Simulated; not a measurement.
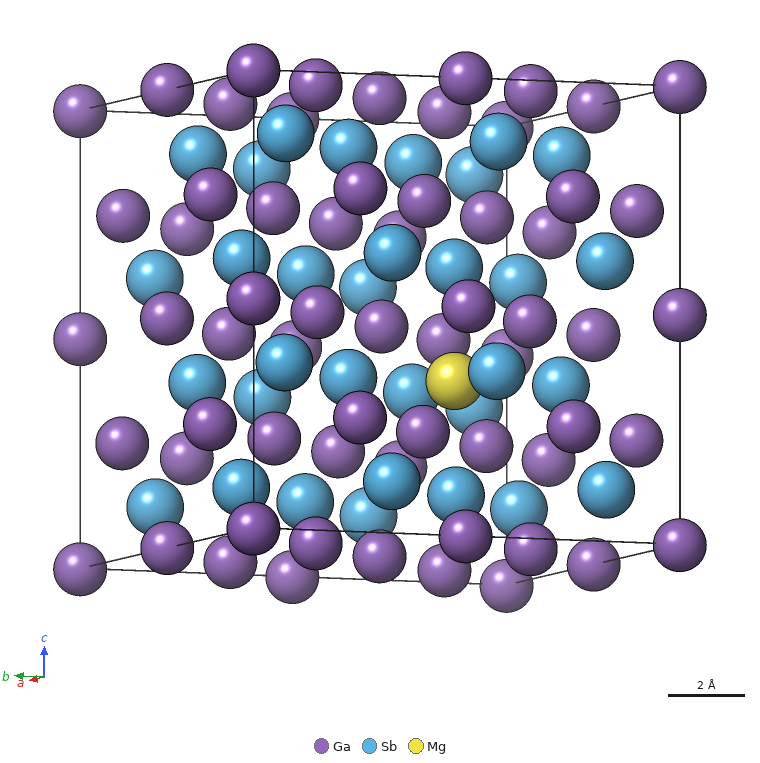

Fig. 1: The input geometry (spheres-only view of the cell of the calculation, seen at an oblique angle). An atom can appear more than once, as a periodic image.

# Ga32Sb32Mg (charge +2): geometry relaxation (part 1 of 2)

Ga32Sb32Mg (defect cell, 65 atoms in the cell, total charge +2), computed with DFT, PBEsol, PAW, plane waves.

The input
```yaml
crystal:
  lattice:
    - [12.226787, 0.000000, 0.000000]
    - [0.000000, 12.226787, 0.000000]
    - [0.000000, 0.000000, 12.226787]
  atoms:
    - { symbol: Ga, position: [0.002805, 0.999435, 0.998208] }
    - { symbol: Ga, position: [0.999181, 0.000802, 0.500158] }
    - { symbol: Ga, position: [0.999665, 0.503088, 0.998897] }
    - { symbol: Ga, position: [0.998094, 0.496885, 0.501399] }
    - { symbol: Ga, position: [0.499403, 0.999688, 0.999781] }
    - { symbol: Ga, position: [0.499129, 0.000486, 0.501051] }
    - { symbol: Ga, position: [0.499742, 0.501590, 0.999756] }
    - { symbol: Ga, position: [0.498626, 0.497483, 0.501491] }
    - { symbol: Ga, position: [0.248619, 0.249151, 0.002152] }
    - { symbol: Ga, position: [0.249265, 0.250838, 0.499437] }
    - { symbol: Ga, position: [0.251700, 0.752095, 0.997050] }
    - { symbol: Ga, position: [0.249761, 0.748829, 0.501510] }
    - { symbol: Ga, position: [0.745941, 0.249497, 0.000043] }
    - { symbol: Ga, position: [0.751756, 0.249195, 0.503494] }
    - { symbol: Ga, position: [0.748375, 0.750540, 0.000463] }
    - { symbol: Ga, position: [0.747697, 0.754059, 0.498664] }
    - { symbol: Ga, position: [0.252925, 0.999644, 0.248597] }
    - { symbol: Ga, position: [0.248580, 0.999926, 0.749342] }
    - { symbol: Ga, position: [0.252468, 0.500376, 0.249854] }
    - { symbol: Ga, position: [0.249550, 0.498401, 0.753501] }
    - { symbol: Ga, position: [0.749249, 0.003722, 0.250462] }
    - { symbol: Ga, position: [0.751532, 0.000647, 0.747390] }
    - { symbol: Ga, position: [0.748067, 0.497898, 0.251085] }
    - { symbol: Ga, position: [0.753573, 0.501081, 0.748627] }
    - { symbol: Ga, position: [0.999887, 0.249684, 0.248116] }
    - { symbol: Ga, position: [0.000378, 0.251124, 0.749922] }
    - { symbol: Ga, position: [0.002818, 0.749273, 0.249541] }
    - { symbol: Ga, position: [0.000303, 0.749440, 0.749606] }
    - { symbol: Ga, position: [0.499491, 0.251258, 0.249401] }
    - { symbol: Ga, position: [0.500437, 0.249492, 0.748835] }
    - { symbol: Ga, position: [0.496606, 0.749958, 0.247838] }
    - { symbol: Ga, position: [0.500161, 0.751070, 0.750733] }
    - { symbol: Sb, position: [0.121982, 0.123226, 0.125332] }
    - { symbol: Sb, position: [0.125993, 0.124729, 0.624485] }
    - { symbol: Sb, position: [0.125418, 0.624925, 0.125906] }
    - { symbol: Sb, position: [0.122149, 0.624658, 0.624347] }
    - { symbol: Sb, position: [0.620929, 0.125468, 0.127159] }
    - { symbol: Sb, position: [0.624969, 0.125948, 0.622017] }
    - { symbol: Sb, position: [0.623364, 0.625834, 0.124897] }
    - { symbol: Sb, position: [0.625112, 0.623687, 0.622458] }
    - { symbol: Sb, position: [0.374983, 0.372918, 0.126665] }
    - { symbol: Sb, position: [0.375015, 0.377426, 0.623922] }
    - { symbol: Sb, position: [0.374842, 0.876855, 0.125239] }
    - { symbol: Sb, position: [0.374073, 0.876202, 0.625479] }
    - { symbol: Sb, position: [0.875210, 0.374871, 0.126327] }
    - { symbol: Sb, position: [0.873999, 0.376792, 0.624355] }
    - { symbol: Sb, position: [0.874359, 0.875609, 0.126978] }
    - { symbol: Sb, position: [0.876085, 0.875723, 0.626077] }
    - { symbol: Sb, position: [0.372732, 0.127844, 0.375358] }
    - { symbol: Sb, position: [0.373562, 0.125559, 0.877053] }
    - { symbol: Sb, position: [0.377130, 0.624548, 0.374421] }
    - { symbol: Sb, position: [0.374456, 0.625440, 0.876408] }
    - { symbol: Sb, position: [0.876063, 0.127040, 0.372707] }
    - { symbol: Sb, position: [0.873715, 0.127275, 0.879460] }
    - { symbol: Sb, position: [0.875191, 0.623815, 0.375987] }
    - { symbol: Sb, position: [0.877108, 0.624502, 0.874550] }
    - { symbol: Sb, position: [0.127233, 0.378063, 0.375415] }
    - { symbol: Sb, position: [0.124989, 0.374834, 0.876425] }
    - { symbol: Sb, position: [0.128586, 0.875514, 0.376489] }
    - { symbol: Sb, position: [0.123807, 0.874582, 0.876125] }
    - { symbol: Sb, position: [0.624332, 0.375292, 0.373269] }
    - { symbol: Sb, position: [0.625277, 0.371605, 0.874508] }
    - { symbol: Sb, position: [0.627904, 0.877041, 0.376344] }
    - { symbol: Sb, position: [0.627381, 0.875597, 0.875364] }
    - { symbol: Mg, position: [0.375875, 0.376118, 0.376240] }
  symmetry: { detect: false }
kpoints:
  mp_grid: { grid: [1, 1, 1], shift: [0.25, 0.25, 0.25] }
hamiltonian:
  xc: pbesol
total_charge: 2
scf:
  occupations: { method: fermi_dirac, width: 0.01 }
relax:
  f_tol: 0.03
  max_steps: 80
  escape_saddle: false
  adjacent_minimum: "off"
output:
  forces: true
  eigenvalues: true
  populations: true
  charged_corrections: { epsilon: 15.7 }
  write_density: true
  write_potential: true
  elf: true
  volumetric_format: npy
```

Machine: 1 × NVIDIA H100 80GB HBM3, 4 threads of AMD EPYC, 65 GiB of memory available, shared host.

Run as:
```bash
dft run in.yaml --threads 4 --pin off --max-ram 61750MiB --runs-dir r --events-out ev --progress --plain --backend cuda --devices 0, --max-vram 37GiB
```

The program's output
```
Pseudopotentials: kind: paw
Functional definition: PBEsol
  exchange = pbesol_x
  correlation = pbesol_c
Crystal: 65 atoms, lattice volume = 1827.835 Å³
Basis set: ecut = 420 eV, 35729 PW (Γ), exchange–correlation on 180×180×180 points (8 copies of the dense FFT grid, shifted against one another)
Bands: 543, of which v1, the nominal top of the filled ones, is band 452 counted from 1 (451 counted from 0)
Symmetry: 1 space group operations
k-points: 1
Non-local potential: Ga, projectors of the file, l = 0: 2, l = 1: 2, l = 2: 3, l = 3: 1
Non-local potential: Sb, projectors of the file, l = 0: 2, l = 1: 2, l = 2: 2, l = 3: 2
Non-local potential: Mg, projectors of the file, l = 0: 3, l = 1: 2, l = 2: 1
PAW form: soft (Blöchl's): semilocal exchange-correlation on the pseudo side does not see the compensation charge
PAW frozen core: Ga, regenerated for the run's functional, and the local potential with it (the file was generated under x = pbe(κ = 0.804, μ = 0.2195149727645171), c = pbe(β = 0.06672455060314922))
PAW frozen core: Sb, regenerated for the run's functional, and the local potential with it (the file was generated under x = pbe(κ = 0.804, μ = 0.2195149727645171), c = pbe(β = 0.06672455060314922))
PAW frozen core: Mg, regenerated for the run's functional, and the local potential with it (the file was generated under x = pbe(κ = 0.804, μ = 0.2195149727645171), c = pbe(β = 0.06672455060314922))
PAW one-centre angular grid: Ga, 590 points (default); XC on 64 Gauss nodes
PAW one-centre angular grid: Sb, 590 points (default); XC on 64 Gauss nodes
PAW one-centre angular grid: Mg, 110 points (default); XC on 64 Gauss nodes
Initial density: superposition of atomic densities (neutral atoms scaled as one to the charged cell's electrons: chi_scale 0, normalization atom), corrected by the library's trained network
Initial wavefunctions: pseudopotential atomic-orbital guess
Functional: x = pbesol(κ = 0.804, μ = 0.12345679012345678), c = pbesol(β = 0.046)
SCF iter   1: F=—  HF=-326775.564667 eV  |F-HF|=—  |Δ(HF+E_count)|=         —  Δρ=6.94e-3  dr2=6.15e-1  ethr=1.77e-3  ⟨swp⟩=7.0  Hψ=2145  notcnv=0  defer=4
preconditioner: auto → Resta (q_TF=auto, 2.426 Å⁻¹)  ε∞=3.3  [insulator: Δε(μ)=0.628 eV  Ē_g=13.804 eV  σ=0.010 eV  W_gap=1.00  n_scr=460 (ndim 8)  ℏωp=20.8 eV  f_vac=0.090  D(μ)=0.00/eV (n_scr^D=0)  ε∞_Penn≈3.3]
SCF iter   2: F=—  HF=-326775.345200 eV  |F-HF|=—  |Δ(HF+E_count)|=   2.19e-1  Δρ=2.10e-3  dr2=7.42e-2  ethr=6.80e-5  ⟨swp⟩=2.0  Hψ=1037  notcnv=0  defer=86
SCF iter   3: F=—  HF=-326775.326099 eV  |F-HF|=—  |Δ(HF+E_count)|=   1.91e-2  Δρ=1.18e-3  dr2=2.35e-2  ethr=8.21e-6  ⟨swp⟩=2.0  Hψ=909  notcnv=0  defer=86
SCF iter   4: F=—  HF=-326775.328075 eV  |F-HF|=—  |Δ(HF+E_count)|=   1.98e-3  Δρ=3.83e-4  dr2=1.74e-3  ethr=2.60e-6  ⟨swp⟩=2.0  Hψ=750  notcnv=0  defer=86
SCF iter   5: F=—  HF=-326775.329726 eV  |F-HF|=—  |Δ(HF+E_count)|=   1.65e-3  Δρ=1.51e-4  dr2=3.29e-4  ethr=1.92e-7  ⟨swp⟩=2.0  Hψ=908  notcnv=0  defer=86
SCF iter   6: F=—  HF=-326775.329791 eV  |F-HF|=—  |Δ(HF+E_count)|=   6.45e-5  Δρ=3.70e-5  dr2=3.43e-5  ethr=3.64e-8  ⟨swp⟩=2.0  Hψ=874  notcnv=0  defer=86
SCF iter   7: F=-326775.329794 eV  HF=-326775.329811 eV  |F-HF|=1.68e-5  |Δ(HF+E_count)|=   2.03e-5  Δρ=2.27e-5  dr2=1.26e-5  ethr=2.49e-9  ⟨swp⟩=18.0  Hψ=6945  notcnv=0
SCF 1 converged in 7 iterations: F = -326775.329794 eV  dr2 = 1.26e-5
  greatest PAW one-centre occupation: 1.000 electrons in one spin orbital (limit 2), on the Mg atom at site 64 (counted from 0), in its partial waves of l = 0
relax step   1: F+E_penalty+E_count = -326775.32979409 eV  Δ(F+E_penalty+E_count) = +0.000e0 eV  max|allowed force component| = 9.257e-1 eV/Å  Δτ_max = 0.0000 Å  (7 SCF iters, dr2 threshold 2.25e-5 eV, accepted)
Initial density: handed on by an earlier stage of this run
Initial wavefunctions: those handed on with the density
iter 1 solved again at ethr=7.89e-5 eV; its pass at ethr=3.10e-3 eV (dr2=7.13e-1 eV) is discarded
SCF iter   1: F=—  HF=-326775.775088 eV  |F-HF|=—  |Δ(HF+E_count)|=         —  Δρ=9.15e-3  dr2=7.21e-1  ethr=7.89e-5  ⟨swp⟩=2.0  Hψ=1689  notcnv=0  defer=85
preconditioner: auto → Resta (q_TF=auto, 2.426 Å⁻¹)  ε∞=3.3  [insulator: Δε(μ)=0.641 eV  Ē_g=13.623 eV  σ=0.010 eV  W_gap=1.00  n_scr=460 (ndim 8)  ℏωp=20.8 eV  f_vac=0.077  D(μ)=0.00/eV (n_scr^D=0)  ε∞_Penn≈3.3]
SCF iter   2: F=—  HF=-326775.659194 eV  |F-HF|=—  |Δ(HF+E_count)|=   1.16e-1  Δρ=4.43e-3  dr2=1.46e-1  ethr=7.89e-5  ⟨swp⟩=3.0  Hψ=757  notcnv=0  defer=85
SCF iter   3: F=—  HF=-326775.652065 eV  |F-HF|=—  |Δ(HF+E_count)|=   7.13e-3  Δρ=1.09e-3  dr2=3.39e-2  ethr=1.62e-5  ⟨swp⟩=4.0  Hψ=759  notcnv=0  defer=85
SCF iter   4: F=—  HF=-326775.648965 eV  |F-HF|=—  |Δ(HF+E_count)|=   3.10e-3  Δρ=2.70e-4  dr2=2.34e-3  ethr=3.75e-6  ⟨swp⟩=2.0  Hψ=837  notcnv=0  defer=85
SCF iter   5: F=—  HF=-326775.649010 eV  |F-HF|=—  |Δ(HF+E_count)|=   4.52e-5  Δρ=1.06e-4  dr2=3.64e-4  ethr=2.58e-7  ⟨swp⟩=2.0  Hψ=869  notcnv=0  defer=85
SCF iter   6: F=-326775.648972 eV  HF=-326775.648980 eV  |F-HF|=7.27e-6  |Δ(HF+E_count)|=   3.00e-5  Δρ=3.86e-5  dr2=3.13e-5  ethr=5.92e-9  ⟨swp⟩=17.0  Hψ=6507  notcnv=0
SCF 2 converged in 6 iterations: F = -326775.648972 eV  dr2 = 3.13e-5
relax step   2: F+E_penalty+E_count = -326775.64897249 eV  Δ(F+E_penalty+E_count) = -3.192e-1 eV  max|allowed force component| = 6.516e-1 eV/Å  Δτ_max = 0.1948 Å  (6 SCF iters, dr2 threshold 5.36e-5 eV, accepted)
SCF iter   1: F=—  HF=-326776.107760 eV  |F-HF|=—  |Δ(HF+E_count)|=         —  Δρ=4.57e-3  dr2=1.54e-1  ethr=2.21e-4  ⟨swp⟩=5.0  Hψ=1181  notcnv=0  defer=85
preconditioner: auto → Resta (q_TF=auto, 2.426 Å⁻¹)  ε∞=3.3  [insulator: Δε(μ)=0.637 eV  Ē_g=13.606 eV  σ=0.010 eV  W_gap=1.00  n_scr=460 (ndim 8)  ℏωp=20.8 eV  f_vac=0.079  D(μ)=0.00/eV (n_scr^D=0)  ε∞_Penn≈3.3]
SCF iter   2: F=—  HF=-326776.080091 eV  |F-HF|=—  |Δ(HF+E_count)|=   2.77e-2  Δρ=2.30e-3  dr2=3.92e-2  ethr=1.70e-5  ⟨swp⟩=2.0  Hψ=631  notcnv=0  defer=85
SCF iter   3: F=—  HF=-326776.080215 eV  |F-HF|=—  |Δ(HF+E_count)|=   1.24e-4  Δρ=4.20e-4  dr2=1.02e-2  ethr=4.34e-6  ⟨swp⟩=3.0  Hψ=735  notcnv=0  defer=85
SCF iter   4: F=—  HF=-326776.082153 eV  |F-HF|=—  |Δ(HF+E_count)|=   1.94e-3  Δρ=1.38e-4  dr2=5.10e-4  ethr=1.13e-6  ⟨swp⟩=2.0  Hψ=817  notcnv=0  defer=85
SCF iter   5: F=—  HF=-326776.082151 eV  |F-HF|=—  |Δ(HF+E_count)|=   1.93e-6  Δρ=4.88e-5  dr2=5.00e-5  ethr=5.64e-8  ⟨swp⟩=2.0  Hψ=906  notcnv=0  defer=85
SCF iter   6: F=-326776.082139 eV  HF=-326776.082139 eV  |F-HF|=1.34e-7  |Δ(HF+E_count)|=   1.16e-5  Δρ=1.87e-5  dr2=8.03e-6  ethr=2.94e-9  ⟨swp⟩=18.0  Hψ=6404  notcnv=0
SCF 3 converged in 6 iterations: F = -326776.082139 eV  dr2 = 8.03e-6
relax step   3: F+E_penalty+E_count = -326776.08213898 eV  Δ(F+E_penalty+E_count) = -4.332e-1 eV  max|allowed force component| = 8.333e-2 eV/Å  Δτ_max = 0.0997 Å  (6 SCF iters, dr2 threshold 2.65e-5 eV, accepted)
SCF iter   1: F=—  HF=-326776.084804 eV  |F-HF|=—  |Δ(HF+E_count)|=         —  Δρ=1.08e-3  dr2=9.04e-3  ethr=8.96e-6  ⟨swp⟩=4.0  Hψ=1195  notcnv=0  defer=85
preconditioner: auto → Resta (q_TF=auto, 2.426 Å⁻¹)  ε∞=3.3  [insulator: Δε(μ)=0.635 eV  Ē_g=13.603 eV  σ=0.010 eV  W_gap=1.00  n_scr=460 (ndim 8)  ℏωp=20.8 eV  f_vac=0.078  D(μ)=0.00/eV (n_scr^D=0)  ε∞_Penn≈3.3]
SCF iter   2: F=—  HF=-326776.083307 eV  |F-HF|=—  |Δ(HF+E_count)|=   1.50e-3  Δρ=5.40e-4  dr2=2.10e-3  ethr=1.00e-6  ⟨swp⟩=2.0  Hψ=1078  notcnv=0  defer=85
SCF iter   3: F=—  HF=-326776.086506 eV  |F-HF|=—  |Δ(HF+E_count)|=   3.20e-3  Δρ=7.32e-5  dr2=2.03e-4  ethr=2.32e-7  ⟨swp⟩=2.0  Hψ=912  notcnv=0  defer=85
SCF iter   4: F=—  HF=-326776.083176 eV  |F-HF|=—  |Δ(HF+E_count)|=   3.33e-3  Δρ=2.77e-5  dr2=3.31e-5  ethr=2.25e-8  ⟨swp⟩=2.0  Hψ=909  notcnv=0  defer=85
SCF iter   5: F=—  HF=-326776.089294 eV  |F-HF|=—  |Δ(HF+E_count)|=   6.12e-3  Δρ=9.61e-6  dr2=2.78e-6  ethr=3.66e-9  ⟨swp⟩=2.0  Hψ=746  notcnv=0  defer=85
SCF iter   6: F=—  HF=-326776.089293 eV  |F-HF|=—  |Δ(HF+E_count)|=   5.40e-8  Δρ=3.39e-6  dr2=3.22e-7  ethr=3.07e-10  ⟨swp⟩=2.0  Hψ=888  notcnv=0  defer=85
SCF iter   7: F=-326776.089294 eV  HF=-326776.089294 eV  |F-HF|=8.45e-8  |Δ(HF+E_count)|=   1.29e-7  Δρ=1.84e-6  dr2=7.55e-8  ethr=1.11e-11  ⟨swp⟩=16.0  Hψ=5125  notcnv=0
SCF 4 converged in 7 iterations: F = -326776.089294 eV  dr2 = 7.55e-8
relax step   4: F+E_penalty+E_count = -326776.08929354 eV  Δ(F+E_penalty+E_count) = -7.155e-3 eV  max|allowed force component| = 2.774e-2 eV/Å  Δτ_max = 0.0249 Å  (7 SCF iters, accepted)
```

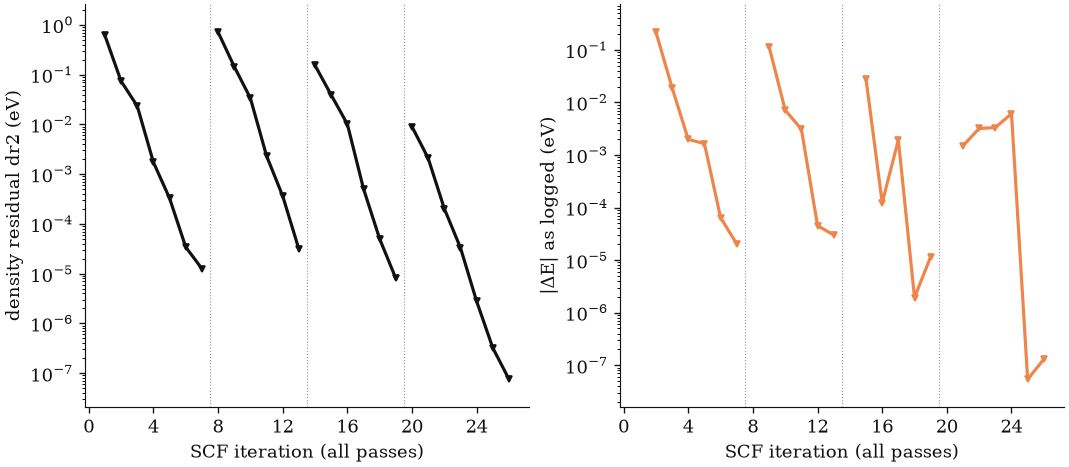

Fig. 2: Convergence of the self-consistent field: density residual dr2 and size of the energy change against the SCF iteration. The dotted lines part the SCF passes of the relaxation: geometry steps, rejected trials and re-solves on a re-selected basis. The passes take 7, 6, 6 and 7 iterations.

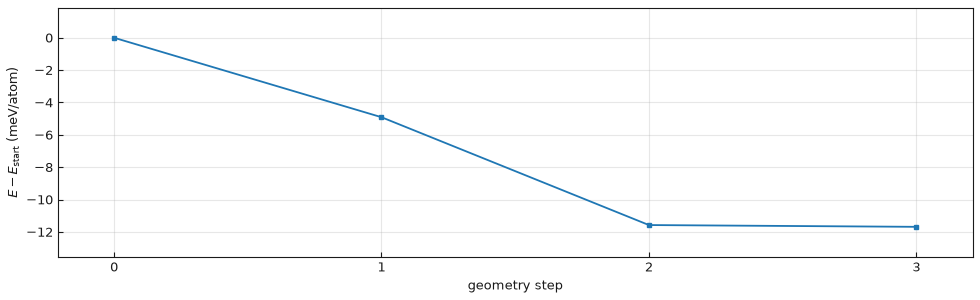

Fig. 3: Progress of the relaxation, step by step (the first geometry is step 0 here and step 1 in the log).

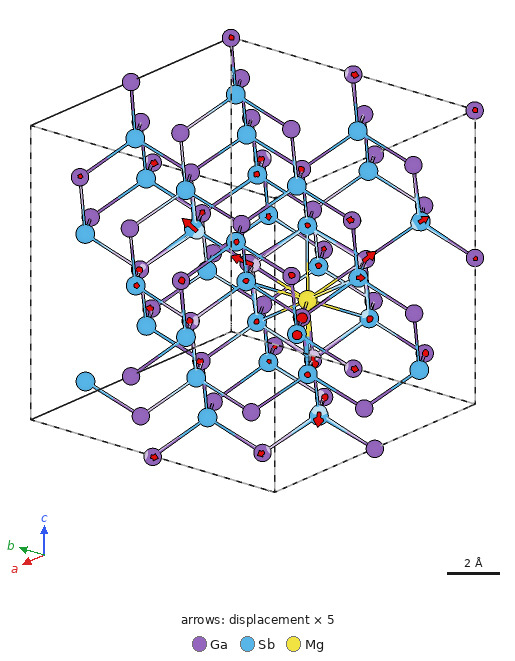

Fig. 4: Start (faint) and end (solid) with the displacements as red arrows, magnified 5 times (ball-and-stick view of the cell of the calculation (origin shifted), seen at an oblique angle). The energy falls by 11.7 meV per atom in 3 geometry steps. The largest force component goes from 0.93 to 0.028 eV/Å. The largest move is that of Ga8, 0.20 Å. Largest moves by element: Ga 0.20 Å, Sb 0.16 Å, Mg 0.02 Å. The cell stays as it was. Distances before and after: Ga8–Mg65 2.608 → 2.821 Å, Ga19–Mg65 2.641 → 2.787 Å, Ga29–Mg65 2.650 → 2.785 Å, Ga10–Mg65 2.648 → 2.782 Å. Among the angles that change: Ga8–Sb51–Ga19 109.0° → 114.9°, Ga8–Sb42–Ga10 109.7° → 114.8°, Sb35–Ga3–Sb56 110.9° → 106.2°. (Atoms are counted from 1 in the order of the input.)

Run time: the PBEsol relaxation behind this (65 atoms in its input) needed 11 s of wall time on one NVIDIA H100 GPU, with 4 threads of AMD EPYC 7R13. The machine was shared, so the time is rough. The program was a development build.
